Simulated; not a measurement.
# Run report: Mo2Si2, single-point calculation

System: Mo2Si2, multiplicity 3.
Method: UKS PBE with 35 % exact exchange/def2-TZVP.

The geometry comes from this level: PBE0-D4/def2-SVP.

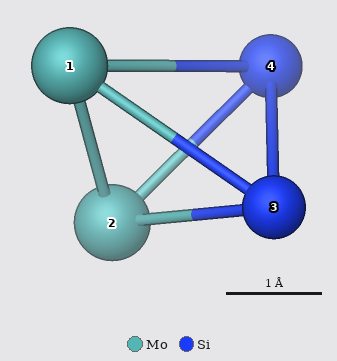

The input geometry (ball-and-stick view, seen at a tilt; atoms are numbered from 1 in the order of the input). Sticks mark near contacts. Bond lengths as drawn: Mo–Mo 2.16 Å, Mo–Si 2.36 to 2.63 Å and Si–Si 2.40 Å.

Input
```yaml
crystal:
  periodic: [false, false, false]
  atoms:
    - {symbol: Mo, position_ang: [0.129545, 0.782533, 1.337969]}
    - {symbol: Mo, position_ang: [-1.208838, -0.471988, 0.206790]}
    - {symbol: Si, position_ang: [1.009131, -1.128285, -0.248754]}
    - {symbol: Si, position_ang: [0.070161, 0.817741, -1.296004]}
basis:
  gaussian: {orbitals: def2-TZVP, initial_orbitals: start.molden}
magnetization: {spin_polarized: true, initial_magnetization: 2}
hamiltonian: {xc: {text: "exchange = 0.65*pbe_x + 0.35*exact_x\ncorrelation = pbe_c"}}
scf: {omitted_lower_state_checks: [starts]}
output: {orbitals: {seedname: orbitals}}
```

Machine: 4 threads of Arm Neoverse V2, 23 GiB of memory available, shared host.

Run as:
```bash
dft run in.yaml --threads 4 --pin off --events-out ev --progress --plain --max-ram 3916MiB
```

Output
```
Functional definition: unnamed
  exchange = 0.65*pbe_x + 0.35*exact_x
  correlation = pbe_c
these checks for a lower state are left out or cut short: starts
1338 factors; their error is unknown
mean field evaluation 1: about -19457.1382 eV, gradient 2.9e0 eV
mean field evaluation 2: about -19457.1713 eV, gradient 1.1e-1 eV
mean field evaluation 4: about -19457.4525 eV, gradient 1.1e-2 eV
mean field evaluation 8: about -19457.4525 eV, gradient 7.2e-5 eV
mean field -19457.45254679 eV, -715.0481923593 hartree, gradient 1.8e-5 eV, S^2 2.313000; 0 other end points of the search recorded, 0 dependent functions left out
reference -19457.45257080 eV, -715.0481932419 hartree; 29, 27 occupied and 125, 127 virtual orbitals, 1338 factors
Total energy: -19457.45257080 eV, -715.0481932419 hartree
Checks for a lower state left out: starts
```

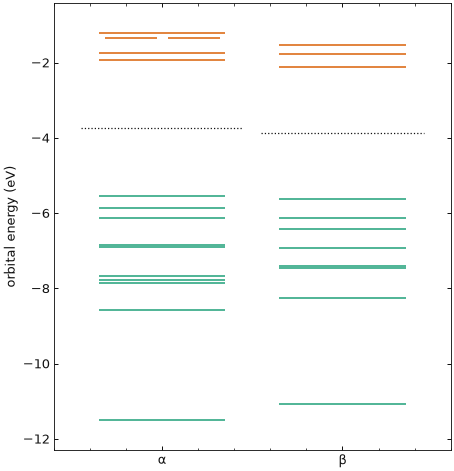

Orbital energies near the frontier for α and β spins; the dotted line parts filled from empty levels, and levels within 0.02 eV of each other stand side by side. α: highest filled −5.54 eV, lowest empty −1.93 eV, 3.61 eV apart; β: highest filled −5.62 eV, lowest empty −2.11 eV, 3.51 eV apart.

Results in brief

```tsv
quantity	value
outcome	converged
total energy	−19457.4526 eV
⟨S²⟩	2.313
SCF solution under orbital rotations	stable
HOMO (either spin)	−5.54 eV
LUMO (either spin)	−2.11 eV
wall time	7.5 s (CPU time 29 s)
peak memory	0.56 GiB
```

Remarks

⟨S²⟩ is 2.31 against 2.00 for a pure state: the solution is spin-contaminated.
